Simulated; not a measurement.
## Geometry relaxation, with input and output: C$_{3}$H$_{11}$AlS (part 1 of 2)

System: C$_{3}$H$_{11}$AlS.
Method: RKS BLYP/def2-SVP.

The input holds or restrains some coordinates. It belongs to a series of runs on one base structure; here: pulled along the bonds that form and break, towards end A.

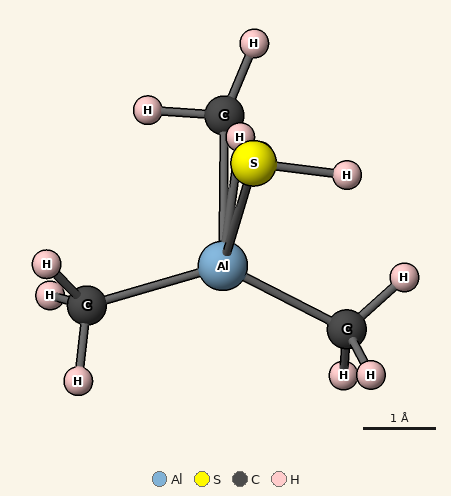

*The starting structure (ball-and-stick view, seen on its broad side). Sticks mark near contacts.*

Bond lengths as drawn: Al–C 1.98 to 2.29 Å, Al–H 1.86 Å, Al–S 2.64 Å, C–H 1.09 to 1.10 Å and H–S 1.33 Å.

### The input
```yaml
crystal:
  periodic: [false, false, false]
  atoms:
    - { symbol: Al, position_ang: [-0.0533, -0.3317, -0.2988] }
    - { symbol: S, position_ang: [2.4566, 0.4766, -0.3679] }
    - { symbol: C, position_ang: [-0.0862, -2.1899, 0.3773] }
    - { symbol: C, position_ang: [-0.9634, 0.6543, -1.7594] }
    - { symbol: H, position_ang: [1.0416, 0.7976, 0.6971] }
    - { symbol: C, position_ang: [-0.0247, 0.9906, 1.5744] }
    - { symbol: H, position_ang: [2.082, 1.4816, -1.1498] }
    - { symbol: H, position_ang: [0.8877, -2.4468, 0.8146] }
    - { symbol: H, position_ang: [-0.8409, -2.384, 1.1489] }
    - { symbol: H, position_ang: [-0.2682, -2.9143, -0.4255] }
    - { symbol: H, position_ang: [-0.5165, 0.4496, -2.7385] }
    - { symbol: H, position_ang: [-0.9146, 1.7414, -1.6189] }
    - { symbol: H, position_ang: [-2.0235, 0.3964, -1.8503] }
    - { symbol: H, position_ang: [-0.0639, 0.1882, 2.3119] }
    - { symbol: H, position_ang: [0.3242, 1.8926, 2.0739] }
    - { symbol: H, position_ang: [-1.0368, 1.198, 1.211] }
basis:
  gaussian: { orbitals: def2-SVP }
hamiltonian:
  xc: blyp
relax:
  f_tol: 0.15
  max_steps: 25
  restrain:
    - { distance: [0, 5], at: 3.27, k: 30.0 }
    - { distance: [4, 1], at: 2.66, k: 30.0 }
    - { distance: [0, 1], at: 2.26, k: 30.0 }
    - { distance: [4, 5], at: 1.07, k: 30.0 }
```

Machine: 4 threads of Arm Neoverse N1, 16 GiB of memory available, shared host.

Launched with:
```bash
dft run input.yaml --threads 4 --pin off --max-ram 5120MiB --backend cpu --events-out ev --progress --plain --runs-dir out
```

### Log
```
The last accepted step is kept in [file] (removed where the run ends without a failure and the disk answers)
Engine: dft, aarch64-unknown-linux-gnu
Functional definition: BLYP
  parameter beta = 0.0042
  parameter a = 0.04918
  parameter b = 0.132
  parameter c = 0.2533
  parameter d = 0.349
  exchange = b88_x(beta = beta)
  correlation = lyp_c(a = a, b = b, c = c, d = d)
1510 factors; their error is unknown
mean field evaluation 1: about -20689.8215 eV, gradient 9.5e1 eV
mean field evaluation 2: about -20659.0388 eV, gradient 1.3e2 eV
mean field evaluation 4: about -20711.8374 eV, gradient 1.3e1 eV
mean field evaluation 8: about -20712.3858 eV, gradient 2.4e-1 eV
mean field evaluation 16: about -20712.3188 eV, gradient 5.2e-4 eV
mean field -20712.31882474 eV, -761.1636774954 hartree, gradient 1.9e-5 eV, S^2 0.000000; 0 other end points of the search recorded, 0 dependent functions left out
the calculation of the forces begins
reference -20712.31919602 eV, -761.1636911396 hartree; 29, 29 occupied and 104, 104 virtual orbitals, 1510 factors
relax step   1: F+E_penalty+E_count = -20712.31882474 eV  Δ(F+E_penalty+E_count) = +0.000e0 eV  max|allowed force component| = 1.346e0 eV/Å  E_restraint = 29.13088378 eV  max|allowed force component, restraints' pulls added| = 2.865e1 eV/Å  Δτ_max = 0.0000 Å  (30 SCF iters, accepted)
  distance Al 0 - C 5 = 2.2931 Å
  distance H 4 - S 1 = 1.7999 Å
  distance Al 0 - S 1 = 2.6377 Å
  distance H 4 - C 5 = 1.3942 Å
these checks for a lower state are left out or cut short: starts, cluster_reference, orbital_swaps, neighbouring_geometries, increment
1510 factors; their error is unknown
mean field -20712.71191584 eV, -761.1781233268 hartree, gradient 8.0e-6 eV, S^2 0.000000; 0 other end points of the search recorded, 0 dependent functions left out
the calculation of the forces begins
reference -20712.71229027 eV, -761.1781370868 hartree; 29, 29 occupied and 104, 104 virtual orbitals, 1510 factors
relax step   2: F+E_penalty+E_count = -20712.71191584 eV  Δ(F+E_penalty+E_count) = -3.931e-1 eV  max|allowed force component| = 3.291e0 eV/Å  E_restraint = 14.37575682 eV  max|allowed force component, restraints' pulls added| = 1.874e1 eV/Å  Δτ_max = 0.1970 Å  (35 SCF iters, accepted)
  distance Al 0 - C 5 = 2.5688 Å
  distance H 4 - S 1 = 2.0856 Å
  distance Al 0 - S 1 = 2.5781 Å
  distance H 4 - C 5 = 1.2585 Å
these checks for a lower state are left out or cut short: starts, cluster_reference, orbital_swaps, neighbouring_geometries, increment
1510 factors; their error is unknown
mean field evaluation 32: about -20713.0223 eV, gradient 2.0e-3 eV
mean field -20713.02229290 eV, -761.1895294733 hartree, gradient 1.5e-5 eV, S^2 0.000000; 0 other end points of the search recorded, 0 dependent functions left out
the calculation of the forces begins
reference -20713.02266749 eV, -761.1895432392 hartree; 29, 29 occupied and 104, 104 virtual orbitals, 1510 factors
relax step   3: F+E_penalty+E_count = -20713.02229290 eV  Δ(F+E_penalty+E_count) = -3.104e-1 eV  max|allowed force component| = 3.861e0 eV/Å  E_restraint = 5.21139001 eV  max|allowed force component, restraints' pulls added| = 1.047e1 eV/Å  Δτ_max = 0.1950 Å  (28 SCF iters, accepted)
  distance Al 0 - C 5 = 2.8211 Å
  distance H 4 - S 1 = 2.3495 Å
  distance Al 0 - S 1 = 2.4713 Å
  distance H 4 - C 5 = 1.1400 Å
these checks for a lower state are left out or cut short: starts, cluster_reference, orbital_swaps, neighbouring_geometries, increment
1510 factors; their error is unknown
mean field -20713.13173949 eV, -761.1935515611 hartree, gradient 7.3e-6 eV, S^2 0.000000; 0 other end points of the search recorded, 0 dependent functions left out
the calculation of the forces begins
reference -20713.13211735 eV, -761.1935654473 hartree; 29, 29 occupied and 104, 104 virtual orbitals, 1510 factors
relax step   4: F+E_penalty+E_count = -20713.13173949 eV  Δ(F+E_penalty+E_count) = -1.094e-1 eV  max|allowed force component| = 2.674e0 eV/Å  E_restraint = 0.89331198 eV  max|allowed force component, restraints' pulls added| = 3.990e0 eV/Å  Δτ_max = 0.1904 Å  (30 SCF iters, accepted)
  distance Al 0 - C 5 = 3.0631 Å
  distance H 4 - S 1 = 2.5549 Å
  distance Al 0 - S 1 = 2.3346 Å
  distance H 4 - C 5 = 1.0821 Å
these checks for a lower state are left out or cut short: starts, cluster_reference, orbital_swaps, neighbouring_geometries, increment
1510 factors; their error is unknown
mean field -20713.69621323 eV, -761.2142955885 hartree, gradient 1.8e-5 eV, S^2 0.000000; 0 other end points of the search recorded, 0 dependent functions left out
the calculation of the forces begins
reference -20713.69659527 eV, -761.2143096285 hartree; 29, 29 occupied and 104, 104 virtual orbitals, 1510 factors
relax step   5: F+E_penalty+E_count = -20713.69621323 eV  Δ(F+E_penalty+E_count) = -5.645e-1 eV  max|allowed force component| = 1.173e0 eV/Å  E_restraint = 0.02459159 eV  max|allowed force component, restraints' pulls added| = 1.058e0 eV/Å  Δτ_max = 0.1945 Å  (27 SCF iters, accepted)
  distance Al 0 - C 5 = 3.2384 Å
  distance H 4 - S 1 = 2.6804 Å
  distance Al 0 - S 1 = 2.2493 Å
  distance H 4 - C 5 = 1.0804 Å
these checks for a lower state are left out or cut short: starts, cluster_reference, orbital_swaps, neighbouring_geometries, increment
1510 factors; their error is unknown
mean field -20713.89247455 eV, -761.2215080590 hartree, gradient 1.8e-5 eV, S^2 0.000000; 0 other end points of the search recorded, 0 dependent functions left out
the calculation of the forces begins
reference -20713.89285943 eV, -761.2215222033 hartree; 29, 29 occupied and 104, 104 virtual orbitals, 1510 factors
relax step   6: F+E_penalty+E_count = -20713.89247455 eV  Δ(F+E_penalty+E_count) = -1.963e-1 eV  max|allowed force component| = 8.537e-1 eV/Å  E_restraint = 0.01165299 eV  max|allowed force component, restraints' pulls added| = 8.166e-1 eV/Å  Δτ_max = 0.1900 Å  (27 SCF iters, accepted)
  distance Al 0 - C 5 = 3.2730 Å
  distance H 4 - S 1 = 2.6714 Å
  distance Al 0 - S 1 = 2.2533 Å
  distance H 4 - C 5 = 1.0944 Å
these checks for a lower state are left out or cut short: starts, cluster_reference, orbital_swaps, neighbouring_geometries, increment
1510 factors; their error is unknown
mean field -20713.93539390 eV, -761.2230853161 hartree, gradient 1.9e-5 eV, S^2 0.000000; 0 other end points of the search recorded, 0 dependent functions left out
the calculation of the forces begins
reference -20713.93577896 eV, -761.2230994667 hartree; 29, 29 occupied and 104, 104 virtual orbitals, 1510 factors
relax step   7: F+E_penalty+E_count = -20713.93539390 eV  Δ(F+E_penalty+E_count) = -4.292e-2 eV  max|allowed force component| = 4.461e-1 eV/Å  E_restraint = 0.00962714 eV  max|allowed force component, restraints' pulls added| = 1.457e-1 eV/Å  Δτ_max = 0.2000 Å  (28 SCF iters, accepted)
  distance Al 0 - C 5 = 3.2691 Å
  distance H 4 - S 1 = 2.6675 Å
  distance Al 0 - S 1 = 2.2525 Å
  distance H 4 - C 5 = 1.0930 Å
1510 factors; their error is unknown
mean field evaluation 64: about -20714.0023 eV, gradient 1.8e-1 eV
```

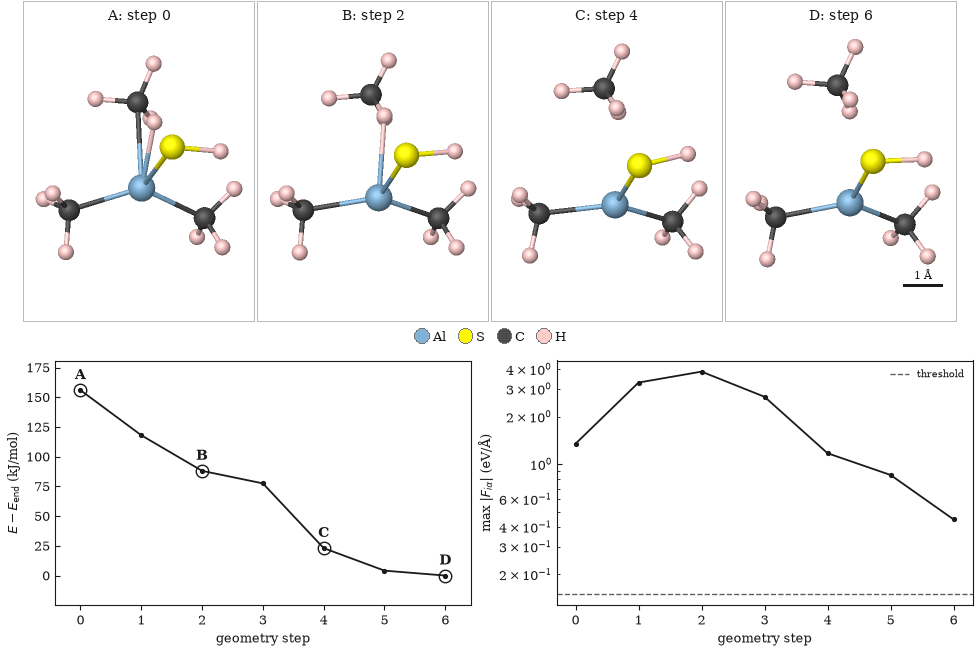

*Frames of the restrained relaxation (ball-and-stick view, seen on its broad side) above the curves, on which the letters mark them (the first geometry is step 0 here and step 1 in the log).*

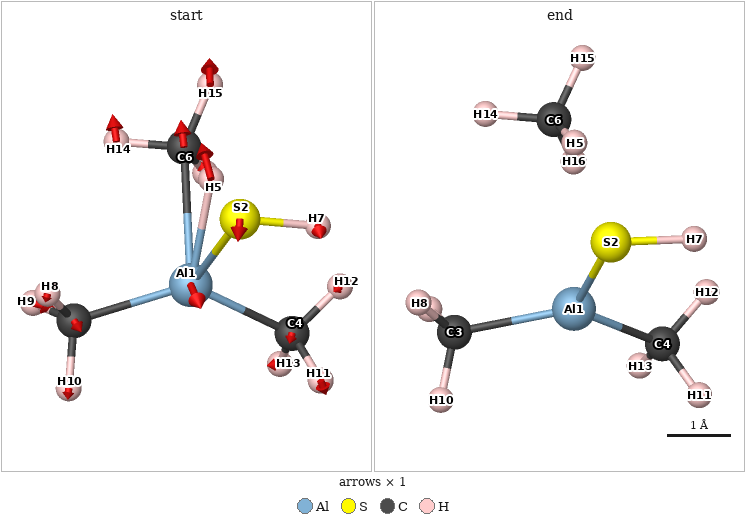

*Before (left) and after (right) the restrained relaxation, at one scale (ball-and-stick view, seen on its broad side). The red arrows give the displacements, at true length.*

The atom that moves furthest after the best rigid fit is H5 (0.70 Å). Largest moves by element: H 0.70 Å, Al 0.64 Å, C 0.46 Å, S 0.38 Å. Among the contacts that change: Al1–C6 2.293 → 3.269 Å, Al1–H5 1.862 → 2.681 Å, Al1–S2 2.638 → 2.252 Å, H5–C6 1.394 → 1.093 Å. Bonds break: Al1–C6 (2.29 → 3.27 Å). Among the angles that change: S2–Al1–C4 105.4° → 118.2°, C3–Al1–C4 135.3° → 126.3°, S2–Al1–C3 108.2° → 115.4°. Over 6 geometry steps the energy falls by 156.0 kJ/mol. The largest force component goes from 1.3 to 0.45 eV/Å. (Atoms are counted from 1 in the order of the input.)

Timing: the BLYP/def2-SVP relaxation behind this (16 atoms in its input) took 22 s of wall time on 4 threads of Arm Neoverse N1. The machine was shared with other jobs. The program was a development build.
